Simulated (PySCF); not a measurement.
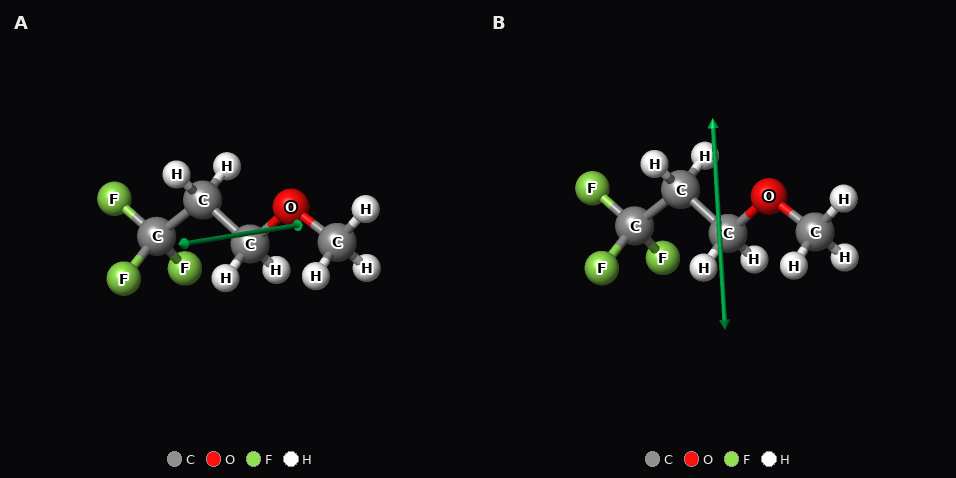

The double arrows show the directions of two transition dipoles from the ground state (lengths mean nothing). The geometry was computed by an optimisation with GFN2-xTB. No frequency run is at hand to confirm it as a minimum. Level of theory: TDDFT B3LYP/def2-SVPD, vertical, gas phase, core orbitals frozen in the response (PySCF 2.14.0).

**One belongs to singlet state 1 and one to singlet state 6. Which is which?**

A: state 1, 6.94 eV (179 nm), oscillator strength 0.021, mainly HOMO → LUMO (weight 0.97).
B: state 6, 8.70 eV (142 nm), oscillator strength 0.016, mainly HOMO−1 → LUMO (weight 0.93).

Timing: the TDDFT B3LYP/def2-SVPD run behind this (15 atoms in its input) took 37 s of wall time on one thread (processor not recorded).
